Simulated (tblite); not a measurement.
```xyz
19
charge 0, multiplicity 1
F    -2.9476   -0.0244   -0.7197
C    -2.1961   -0.3702    0.3779
C    -0.7189   -0.1214    0.1271
C    -0.3762    1.3283   -0.1774
C     0.9115    1.5364   -0.3833
C     1.7568    0.2829   -0.2664
C     1.1397   -0.6980   -1.2447
C    -0.1477   -0.9101   -1.0408
C     1.4444   -0.2783    1.1053
C     0.1562   -0.4893    1.3126
H    -2.3903   -1.4313    0.5715
H    -2.5623    0.2356    1.2145
H    -1.1616    2.0599   -0.2205
H     1.3719    2.4784   -0.6169
H     2.8172    0.4556   -0.4338
H     1.7420   -1.1458   -2.0133
H    -0.7933   -1.5502   -1.6132
H     2.2365   -0.4688    1.8058
H    -0.2921   -0.8799    2.2079
```

Describe the molecule in this file.

Formula C₉H₉F. As SMILES it reads `FCC12C=CC(C=C1)C=C2`. Independent rings (smallest set): 2 of 6 members. Among its groups: alkene, C–F bond. The point group is Cs. Coordination: 3 C tetrahedral; 6 C trigonal planar.

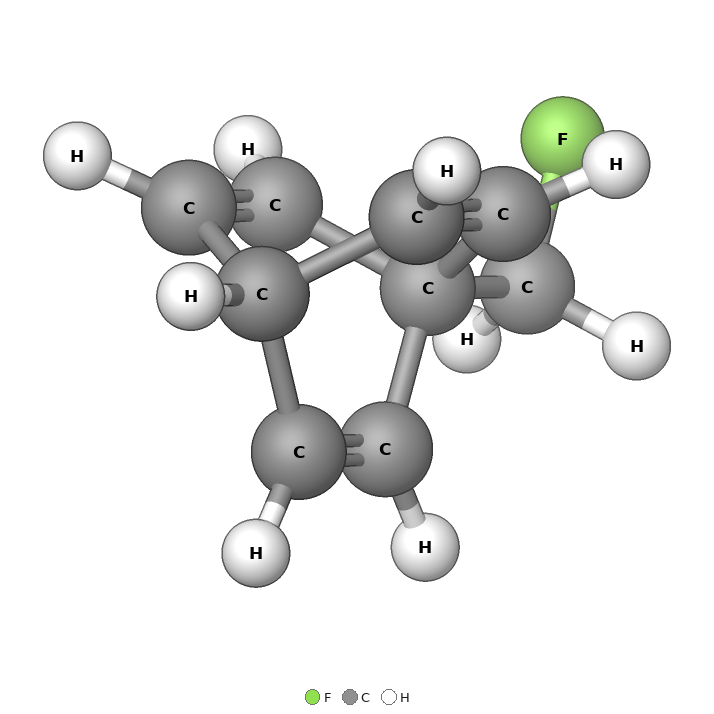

Simulated data, not a measurement (program: tblite).
